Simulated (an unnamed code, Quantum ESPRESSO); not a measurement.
# Sr (Strontium): phonons and their coupling to the electrons, part 2 of 4

Aim: phonons of metallic Sr (Strontium) and how strongly they couple to the electrons.

Quantum ESPRESSO 7.5; DFT PBE, scalar-relativistic, plane waves, PseudoDojo norm-conserving pseudopotentials.

So far. Step 2 (A probe with smearing): A gap of 0.037 eV on this mesh is too small to trust, so smearing is kept; the start stands at -0.54 GPa. Step 4 (Self-consistent run for the response): The cell stands at -0.094 GPa, close enough for phonons. The relaxed cell has a = 5.988 Å (conventional setting).

## (7) Phonons on a q mesh

Linear response treats each wavevector in the unit cell, with no supercell; the 4×4×4 mesh fixes the range of the force constants to be had. The change of the potential is kept for the electron-phonon matrix elements.

Contents of ph.in:

```
phonons
&INPUTPH
  prefix          = 'x'
  outdir          = './tmp'
  fildyn          = 'x.dyn'
  tr2_ph          = 1.0d-18
  alpha_mix(1)    = 0.4
  nmix_ph         = 8
  ldisp           = .true.
  nq1             = 4
  nq2             = 4
  nq3             = 4
  electron_phonon = 'interpolated'
  fildvscf        = 'dvscf'
  el_ph_sigma     = 0.005
  el_ph_nsigma    = 10
/
```

Started as:

```bash
$ OMP_NUM_THREADS=1 mpirun -n 4 ph.x -nk 4 -in ph.in > ph.out
```

Numbers of over 12 decimals in the logs are rounded to 6 here.

Log:

```text
[banners, grids, parts of the stress and lines that vanish by symmetry left out]
[banner, memory and clock lines left out]
Program PHONON v.7.5

     ./tmp/x.save/

     IMPORTANT: XC functional enforced from input :
     Exchange-correlation= PBE
                           (   1   4   3   4   0   0   0)
     Any further DFT definition will be discarded
     Please, verify this is what you really want

     G-vector sticks info

     Reading collected, re-writing distributed wavefunctions in ./tmp/

     Dynamical matrices for ( 4, 4, 4)  uniform grid of q-points
     (   8 q-points):
       N         xq(1)         xq(2)         xq(3)
       1   0.000000000   0.000000000   0.000000000
       2   0.176776695   0.176776695  -0.176776695
[...]
Number and degeneracy of irreps per q-point
       N         xq(1)         xq(2)         xq(3)   N irreps
       1   0.000000000   0.000000000   0.000000000       1
        3
       2   0.176776695   0.176776695  -0.176776695       2
        1   2
[...]
1   2
[...]
1   2
[...]
No degeneracy
[...]
No degeneracy
       7  -0.707106781   0.000000000   0.000000000       2
        1   2
       8  -0.707106781   0.353553391   0.000000000       2
        1   2

     Saving dvscf to file. Distribute only q points, not irreducible representations.

     Calculation of q =    0.0000000   0.0000000   0.0000000

     phonons

     bravais-lattice index     =            0
     lattice parameter (alat)  =       8.0009  a.u.
     unit-cell volume          =     362.1581 (a.u.)^3
     number of atoms/cell      =            1
     number of atomic types    =            1
     kinetic-energy cut-off    =      56.0000  Ry
     charge density cut-off    =     224.0000  Ry
     convergence threshold     =      1.0E-18
     beta                      =       0.4000
     number of iterations used =            8
     Exchange-correlation= PBE
                           (   1   4   3   4   0   0   0)

     celldm(1)=    8.00088  celldm(2)=    0.00000  celldm(3)=    0.00000
     celldm(4)=    0.00000  celldm(5)=    0.00000  celldm(6)=    0.00000

     crystal axes: (cart. coord. in units of alat)
               a(1) = (  0.0000  0.7071  0.7071 )
               a(2) = (  0.7071  0.0000  0.7071 )
               a(3) = (  0.7071  0.7071  0.0000 )

     reciprocal axes: (cart. coord. in units 2 pi/alat)
               b(1) = ( -0.7071  0.7071  0.7071 )
               b(2) = (  0.7071 -0.7071  0.7071 )
               b(3) = (  0.7071  0.7071 -0.7071 )

     Atoms inside the unit cell:

     Cartesian axes

     site n.  atom      mass           positions (alat units)
        1  Sr     87.6200   tau(    1) = (    0.00000    0.00000    0.00000  )

     Computing dynamical matrix for
                    q = (   0.0000000   0.0000000   0.0000000 )

     49 Sym.Ops. (with q -> -q+G )

     G cutoff =  363.2150  (  20395 G-vectors)     FFT grid: ( 40, 40, 40)

     number of k points=    72  Gaussian smearing, width (Ry)=  0.0020

     PseudoPot. # 1 for Sr read from file:
     ./pseudo/Sr.upf
     Pseudo is Norm-conserving + core correction, Zval = 10.0

     Mode symmetry, O_h (m-3m)  point group:

     Atomic displacements:
     There are    1 irreducible representations

     Representation     1      3 modes -  To be done

     Alpha used in Ewald sum =   2.3000

     Representation #   1 modes #   1   2   3

     Self-consistent Calculation
      iter #   1   av.it.:   6.1
      thresh= 1.000E-02 alpha_mix =  0.400 |ddv_scf|^2 =  4.841E-07
      iter #   2   av.it.:  10.1
      thresh= 6.958E-05 alpha_mix =  0.400 |ddv_scf|^2 =  3.840E-08
[...]
End of self-consistent calculation

     Convergence has been achieved

     Number of q in the star =    1
     List of q in the star:
[...]
Diagonalizing the dynamical matrix

     q = (    0.000000000   0.000000000   0.000000000 )

 **************************************************************************
     freq (    1) =      -0.034434 [THz] =      -1.148583 [cm-1]
     freq (    2) =      -0.034434 [THz] =      -1.148583 [cm-1]
     freq (    3) =      -0.034434 [THz] =      -1.148583 [cm-1]
 **************************************************************************

     Mode symmetry, O_h (m-3m)  point group:

     freq (   1-   3) =         -1.1  [cm-1]   --> T_1u G_15  G_4- I
     Electron-phonon interaction  ...

     [... narrower broadenings left out ...]
     Gaussian Broadening:   0.020 Ry, ngauss=   0
     DOS =  8.476414 states/spin/Ry/Unit Cell at Ef=  5.283494 eV
     lambda(    1)=  0.0000   gamma=    0.08 GHz
     lambda(    2)=  0.0000   gamma=    0.09 GHz
     lambda(    3)=  0.0000   gamma=    0.09 GHz
     [... wider broadenings left out ...]

     Number of q in the star =    1
     List of q in the star:
[...]
Calculation of q =    0.1767767   0.1767767  -0.1767767
     [... set-up and bands at k+q left out ...]

     Mode symmetry, C_3v (3m)   point group:

     Atomic displacements:
     There are    2 irreducible representations

     Representation     1      1 modes -  To be done

[...]
Message from routine init_vloc:
     Interpolation table for Vloc re-allocated

     Alpha used in Ewald sum =   2.3000

     Representation #   1 mode #   1

     Self-consistent Calculation

[...]
[... iterations left out ...]
[...]
End of self-consistent calculation

     Convergence has been achieved

     Representation #   2 modes #   2   3

[...]
[... iterations left out ...]
[...]
Convergence has been achieved

[...]
Diagonalizing the dynamical matrix

     q = (    0.176776695   0.176776695  -0.176776695 )

[...]
freq (    1) =       1.039908 [THz] =      34.687581 [cm-1]
     freq (    2) =       1.039908 [THz] =      34.687581 [cm-1]
     freq (    3) =       2.120385 [THz] =      70.728415 [cm-1]
[...]
Mode symmetry, C_3v (3m)   point group:

     freq (   1-   2) =         34.7  [cm-1]   --> E    L_3
     freq (   3-   3) =         70.7  [cm-1]   --> A_1  L_1
     Electron-phonon interaction  ...

     [... narrower broadenings left out ...]
     Gaussian Broadening:   0.020 Ry, ngauss=   0
     DOS =  8.476414 states/spin/Ry/Unit Cell at Ef=  5.283494 eV
     lambda(    1)=  0.1020   gamma=    0.89 GHz
     lambda(    2)=  0.1023   gamma=    0.90 GHz
     lambda(    3)=  0.0499   gamma=    1.81 GHz
     [... wider broadenings left out ...]

[...]
[... set-up and bands at k+q left out ...]

     Mode symmetry, D_3d (-3m)  point group:

[...]
Representation #   1 mode #   1

[...]
Convergence has been achieved

     Representation #   2 modes #   2   3

[...]
Convergence has been achieved

[...]
q = (   -0.353553391  -0.353553391   0.353553391 )

[...]
freq (    1) =       1.501400 [THz] =      50.081300 [cm-1]
     freq (    2) =       1.501400 [THz] =      50.081300 [cm-1]
     freq (    3) =       2.902246 [THz] =      96.808503 [cm-1]
[...]
Mode symmetry, D_3d (-3m)  point group:

     freq (   1-   2) =         50.1  [cm-1]   --> E_u  L_3'
     freq (   3-   3) =         96.8  [cm-1]   --> A_2u L_2'
[...]
lambda(    1)=  0.0401   gamma=    0.73 GHz
     lambda(    2)=  0.0390   gamma=    0.71 GHz
     lambda(    3)=  0.0349   gamma=    2.38 GHz
[...]
Mode symmetry, C_4v (4mm)  point group:

[...]
Convergence has been achieved

     Representation #   2 modes #   2   3

[...]
Convergence has been achieved

[...]
q = (    0.353553391   0.000000000   0.000000000 )

[...]
freq (    1) =       1.682781 [THz] =      56.131519 [cm-1]
     freq (    2) =       1.682781 [THz] =      56.131519 [cm-1]
     freq (    3) =       2.084813 [THz] =      69.541880 [cm-1]
[...]
Mode symmetry, C_4v (4mm)  point group:

     freq (   1-   2) =         56.1  [cm-1]   --> E    G_5 D_5
     freq (   3-   3) =         69.5  [cm-1]   --> A_1  G_1 D_1
[...]
lambda(    1)=  0.0210   gamma=    0.48 GHz
     lambda(    2)=  0.0206   gamma=    0.47 GHz
     lambda(    3)=  0.0444   gamma=    1.56 GHz
[...]
Mode symmetry, C_s (m)     point group:

[...]
Convergence has been achieved

[...]
Convergence has been achieved

[...]
Convergence has been achieved

[...]
q = (   -0.176776695  -0.530330086   0.530330086 )

[...]
freq (    1) =       1.969625 [THz] =      65.699632 [cm-1]
     freq (    2) =       2.186015 [THz] =      72.917610 [cm-1]
     freq (    3) =       2.892589 [THz] =      96.486369 [cm-1]
[...]
Mode symmetry, C_s (m)     point group:

     freq (   1-   1) =         65.7  [cm-1]   --> A''
     freq (   2-   2) =         72.9  [cm-1]   --> A'
     freq (   3-   3) =         96.5  [cm-1]   --> A'
[...]
lambda(    1)=  0.0285   gamma=    0.90 GHz
     lambda(    2)=  0.0282   gamma=    1.09 GHz
     lambda(    3)=  0.0239   gamma=    1.62 GHz
[...]
Mode symmetry, C_2v (mm2)  point group:

[...]
Convergence has been achieved

[...]
Convergence has been achieved

[...]
Convergence has been achieved

[...]
q = (    0.000000000  -0.353553391   0.353553391 )

[...]
freq (    1) =       1.332105 [THz] =      44.434247 [cm-1]
     freq (    2) =       2.287761 [THz] =      76.311504 [cm-1]
     freq (    3) =       2.574220 [THz] =      85.866748 [cm-1]
[...]
Mode symmetry, C_2v (mm2)  point group:

     freq (   1-   1) =         44.4  [cm-1]   --> B_1  D_3  S_3
     freq (   2-   2) =         76.3  [cm-1]   --> B_2  D_4  S_4
     freq (   3-   3) =         85.9  [cm-1]   --> A_1  D_1  S_1
[...]
lambda(    1)=  0.1221   gamma=    1.75 GHz
     lambda(    2)=  0.0127   gamma=    0.54 GHz
     lambda(    3)=  0.0695   gamma=    3.73 GHz
[...]
Calculation of q =   -0.7071068   0.0000000   0.0000000
     [... set-up and bands at k+q left out ...]

     Mode symmetry, D_4h(4/mmm) point group:

     Atomic displacements:
     There are    2 irreducible representations

[...]
Alpha used in Ewald sum =   2.3000

     Representation #   1 mode #   1

[...]
Convergence has been achieved

     Representation #   2 modes #   2   3

[...]
Convergence has been achieved

[...]
Diagonalizing the dynamical matrix

     q = (   -0.707106781   0.000000000   0.000000000 )

[...]
freq (    1) =       2.344519 [THz] =      78.204752 [cm-1]
     freq (    2) =       2.344519 [THz] =      78.204752 [cm-1]
     freq (    3) =       3.114835 [THz] =     103.899716 [cm-1]
[...]
Mode symmetry, D_4h(4/mmm) point group:

     freq (   1-   2) =         78.2  [cm-1]   --> E_u  X_5' M_5'
     freq (   3-   3) =        103.9  [cm-1]   --> A_2u X_4' M_4'
     Electron-phonon interaction  ...

     [... narrower broadenings left out ...]
     Gaussian Broadening:   0.020 Ry, ngauss=   0
     DOS =  8.476414 states/spin/Ry/Unit Cell at Ef=  5.283494 eV
     lambda(    1)=  0.0124   gamma=    0.55 GHz
     lambda(    2)=  0.0127   gamma=    0.57 GHz
     lambda(    3)=  0.0142   gamma=    1.11 GHz
     [... wider broadenings left out ...]

[...]
Calculation of q =   -0.7071068   0.3535534   0.0000000
     [... set-up and bands at k+q left out ...]

     Mode symmetry, D_2d (-42m) point group:

     Atomic displacements:
     There are    2 irreducible representations

     Representation     1      1 modes -  To be done

     Representation     2      2 modes -  To be done

     Alpha used in Ewald sum =   2.3000

     Representation #   1 mode #   1

     Self-consistent Calculation

[...]
[... iterations left out ...]
[...]
End of self-consistent calculation

     Convergence has been achieved

     Representation #   2 modes #   2   3

     Self-consistent Calculation

      iter #   1   av.it.:   6.5
      thresh= 1.000E-02 alpha_mix =  0.400 |ddv_scf|^2 =  8.081E-06

      [... iterations left out ...]
      iter #  10   av.it.:  10.2
      thresh= 5.070E-10 alpha_mix =  0.400 |ddv_scf|^2 =  8.646E-20

     End of self-consistent calculation

     Convergence has been achieved

     Number of q in the star =    6
     List of q in the star:
[...]
Diagonalizing the dynamical matrix

     q = (   -0.707106781   0.353553391   0.000000000 )

 **************************************************************************
     freq (    1) =       2.044331 [THz] =      68.191546 [cm-1]
     freq (    2) =       2.801051 [THz] =      93.433006 [cm-1]
     freq (    3) =       2.801051 [THz] =      93.433006 [cm-1]
 **************************************************************************

     Mode symmetry, D_2d (-42m) point group:

     freq (   1-   1) =         68.2  [cm-1]   --> B_2  X_3  W_2
     freq (   2-   3) =         93.4  [cm-1]   --> E    X_5  W_3
     Electron-phonon interaction  ...

     [... narrower broadenings left out ...]
     Gaussian Broadening:   0.020 Ry, ngauss=   0
     DOS =  8.476414 states/spin/Ry/Unit Cell at Ef=  5.283494 eV
     lambda(    1)=  0.0245   gamma=    0.83 GHz
     lambda(    2)=  0.0108   gamma=    0.68 GHz
     lambda(    3)=  0.0107   gamma=    0.68 GHz
     [... wider broadenings left out ...]

     Number of q in the star =    6
     List of q in the star:
[...]
5   0.353553391   0.000000000  -0.707106781
          6  -0.353553391   0.000000000   0.707106781


[key lines of the parts left out:]
the Fermi energy is     5.3109 ev
```

This step gave:

| Quantity | Value |
| --- | --- |
| largest acoustic frequency at the zone centre before the sum rule | -1.15 cm⁻¹ |
| lowest mode on the q mesh (acoustic ones at the zone centre apart) | 34.69 cm⁻¹ |

Frequencies (cm⁻¹) at each irreducible wavevector; negative means imaginary. Frequencies by wavevector:

| q (fractions) | star | mode 1 | mode 2 | mode 3 |
| --- | --- | --- | --- | --- |
| 0 0 0 | 1 | -1.15 | -1.15 | -1.15 |
| 0 0 0.25 | 8 | 34.69 | 34.69 | 70.73 |
| 0 0 -0.5 | 4 | 50.08 | 50.08 | 96.81 |
| 0 0.25 0.25 | 6 | 56.13 | 56.13 | 69.54 |
| 0 0.25 -0.5 | 24 | 65.7 | 72.92 | 96.49 |
| 0 0.25 -0.25 | 12 | 44.43 | 76.31 | 85.87 |
| 0 -0.5 -0.5 | 3 | 78.2 | 78.2 | 103.9 |
| 0.25 -0.5 -0.25 | 6 | 68.19 | 93.43 | 93.43 |

Couplings of single modes at a Gaussian broadening of 0.02 Ry, as ph.x prints them; it sets λ to zero for modes under 20 cm⁻¹. Mode couplings:

| q (fractions) | mode | frequency (cm⁻¹) | λ | linewidth γ (GHz) |
| --- | --- | --- | --- | --- |
| 0 0 0.25 | 1 | 34.69 | 0.102 | 0.89 |
| 0 0 0.25 | 2 | 34.69 | 0.1023 | 0.9 |
| 0 0 0.25 | 3 | 70.73 | 0.0499 | 1.81 |
| 0 0 -0.5 | 1 | 50.08 | 0.0401 | 0.73 |
| 0 0 -0.5 | 2 | 50.08 | 0.039 | 0.71 |
| 0 0 -0.5 | 3 | 96.81 | 0.0349 | 2.38 |
| 0 0.25 0.25 | 1 | 56.13 | 0.021 | 0.48 |
| 0 0.25 0.25 | 2 | 56.13 | 0.0206 | 0.47 |
| 0 0.25 0.25 | 3 | 69.54 | 0.0444 | 1.56 |
| 0 0.25 -0.5 | 1 | 65.7 | 0.0285 | 0.9 |
| 0 0.25 -0.5 | 2 | 72.92 | 0.0282 | 1.09 |
| 0 0.25 -0.5 | 3 | 96.49 | 0.0239 | 1.62 |
| 0 0.25 -0.25 | 1 | 44.43 | 0.1221 | 1.75 |
| 0 0.25 -0.25 | 2 | 76.31 | 0.0127 | 0.54 |
| 0 0.25 -0.25 | 3 | 85.87 | 0.0695 | 3.73 |
| 0 -0.5 -0.5 | 1 | 78.2 | 0.0124 | 0.55 |
| 0 -0.5 -0.5 | 2 | 78.2 | 0.0127 | 0.57 |
| 0 -0.5 -0.5 | 3 | 103.9 | 0.0142 | 1.11 |
| 0.25 -0.5 -0.25 | 1 | 68.19 | 0.0245 | 0.83 |
| 0.25 -0.5 -0.25 | 2 | 93.43 | 0.0108 | 0.68 |
| 0.25 -0.5 -0.25 | 3 | 93.43 | 0.0107 | 0.68 |

The acoustic modes at Γ come out as far as 1.1 cm⁻¹ from zero, where they should vanish, a small numerical error.

## (8) Fourier transform to real space

The dynamical matrices of the mesh are Fourier-transformed to force constants in real space.

Contents of q2r.in:

```
&INPUT
  fildyn = 'x.dyn'
  zasr   = 'crystal'
  flfrc  = 'x.fc'
  la2F   = .true.
/
```

Started as:

```bash
$ q2r.x < q2r.in > q2r.out
```

Log:

```text
[banners, grids, parts of the stress and lines that vanish by symmetry left out]
[banner, memory and clock lines left out]
Program Q2R v.7.5

  reading grid info from file x.dyn0

  reading force constants from file x.dyn1
  Dielectric Tensor not found
  nqs=            1
 q=   0.00000000  0.00000000  0.00000000
  reading force constants from file x.dyn2
  nqs=            8
 q=   0.17677670  0.17677670 -0.17677670
[...]
reading force constants from file x.dyn7
  nqs=            3
[...]
reading force constants from file x.dyn8
  nqs=            6
[...]
q=   0.35355339 -0.00000000 -0.70710678
 q=  -0.35355339 -0.00000000  0.70710678

      q-space grid ok, #points =   64

      fft-check success (sum of imaginary terms < 10^-12)

   Preparing gamma for a2F

 Broadening =      0.005
      q-space grid ok, #points =   64

      fft-check success (sum of imaginary terms < 10^-12)

 Broadening =      0.010
[...]
Broadening =      0.045
      q-space grid ok, #points =   64

      fft-check success (sum of imaginary terms < 10^-12)

 Broadening =      0.050
      q-space grid ok, #points =   64

      fft-check success (sum of imaginary terms < 10^-12)
```

## (9) Interpolated phonon bands

From the force constants any wavevector is cheap; points of the mesh come back as solved, but for the sum rule and, in polar crystals, the LO-TO term at Γ; the rest is interpolation.

Contents of matdyn.in:

```
&INPUT
  asr              = 'crystal'
  flfrc            = 'x.fc'
  flfrq            = 'x.freq'
  flvec            = 'x.modes'
  q_in_band_form   = .true.
  q_in_cryst_coord = .true.
/
8
  0.0000000   0.0000000   0.0000000  12  ! GAMMA
  0.5000000  -0.0000000   0.5000000  12  ! X
  0.6250000   0.2500000   0.6250000   1  ! U
  0.3750000   0.3750000   0.7500000  12  ! K
  0.0000000   0.0000000   0.0000000  12  ! GAMMA
  0.5000000   0.5000000   0.5000000  12  ! L
  0.5000000   0.2500000   0.7500000  12  ! W
  0.5000000  -0.0000000   0.5000000   1  ! X
```

Started as:

```bash
$ matdyn.x -in matdyn.in > matdyn.out
```

Log:

```text
[banner, memory and clock lines left out]
Program MATDYN v.7.5

 mass for atomic type   1 not given; uses mass from file x.fc
 Norm of the difference between old and new effective charges:    0.000000

 Norm of the difference between old and new force-constants:   1.89443e-06

     Message from routine matdyn:
     Z* not found in file x.fc, TO-LO splitting at q=0 will be absent!
     Message from routine matdyn:
     Z* not found in file x.fc, TO-LO splitting at q=0 will be absent!

Note: The following floating-point exceptions are signalling: IEEE_UNDERFLOW_FLAG
```

Numbers from this step:

| Item | Value |
| --- | --- |
| lowest frequency on the path | 0 cm⁻¹ |
| mean frequency | 70.2 cm⁻¹ |
| Debye temperature (second moment) | 136 K |
| logarithmic mean frequency | 66.8 cm⁻¹ |

Matdyn.x, sum rule crystal. Phonon branches along the path, in cm⁻¹:

| point | branch 1 | branch 2 | branch 3 |
| --- | --- | --- | --- |
| Γ | 0 | 0 | 0 |
| X | 78 | 78 | 104 |
| U | 69 | 85 | 98 |
| jump to K | 69 | 85 | 98 |
| Γ | 0 | 0 | 0 |
| L | 50 | 50 | 97 |
| W | 68 | 93 | 93 |
| X | 78 | 78 | 104 |

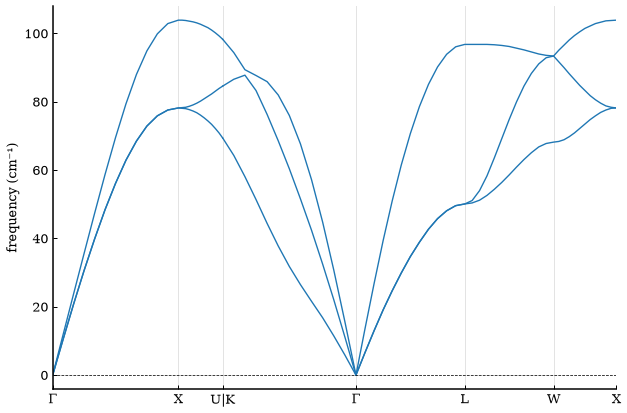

Phonon branches along the path.

Lowest modes at the softest wavevector of the mesh; phase exp(i q.(R + tau)). Modes at q = (0.000, 0.000, 0.250):

| mode | frequency (cm⁻¹) |
| --- | --- |
| 1 | 34.7 |
| 2 | 34.7 |
| 3 | 70.7 |

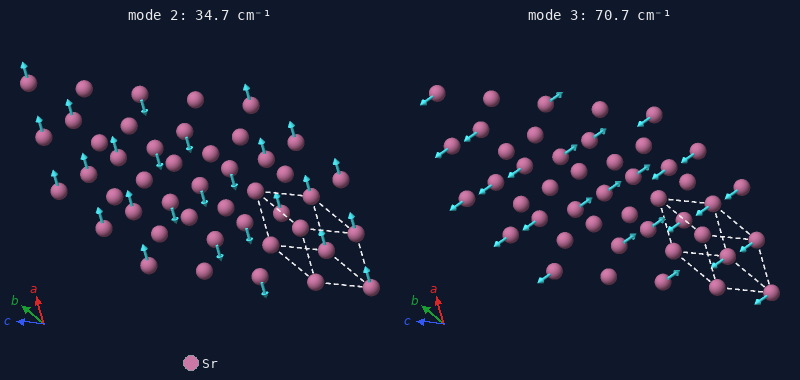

Displacement patterns of modes 2 and 3 at q = (0.000, 0.000, 0.250); arrows are exaggerated. 2×2×4 cells are drawn. The axes are those of the cell as run, not the conventional ones. Some periodic images of atoms are drawn too.

Force constants by pair (phonopy on the run's constants); pairs near half the supercell's span include their periodic images. Pair force constants, by row:

| atom | neighbour | distance (Å) | third of the trace (eV/Å²) | along the pair's line (eV/Å²) |
| --- | --- | --- | --- | --- |
| Sr1 | itself | 0 | 1.715 | – |
| Sr1 | Sr | 4.234 | -0.1529 | -0.4243 |
| Sr1 | Sr | 5.988 | 0.0291 | 0.0921 |
| Sr1 | Sr | 7.333 | -0.0018 | -0.0126 |

Harmonic mean-square displacement, third of the trace. Mean-square displacements:

| T (K) | Sr1 U_eq (Å²) |
| --- | --- |
| 0 | 0.00308 |
| 100 | 0.00889 |
| 300 | 0.02545 |
| 600 | 0.05068 |

Mode patterns, pair constants, displacements and means over the zone were worked out by phonopy from the force constants of q2r.x.

All branches are real along the path.

(Continued in part 3 of 4.)

[Host names and launcher messages were left out of these logs when they were recorded.]

[Logs are printed without paths, hosts, clocks, repeated set-up lines and the standing remarks that a program may print on its own settings, such as how far it seeks lower states.]

[Hosts, paths, dates, database ids (printed as entryN), source tags and the programs' standing remarks are cut or masked in the printed files.]
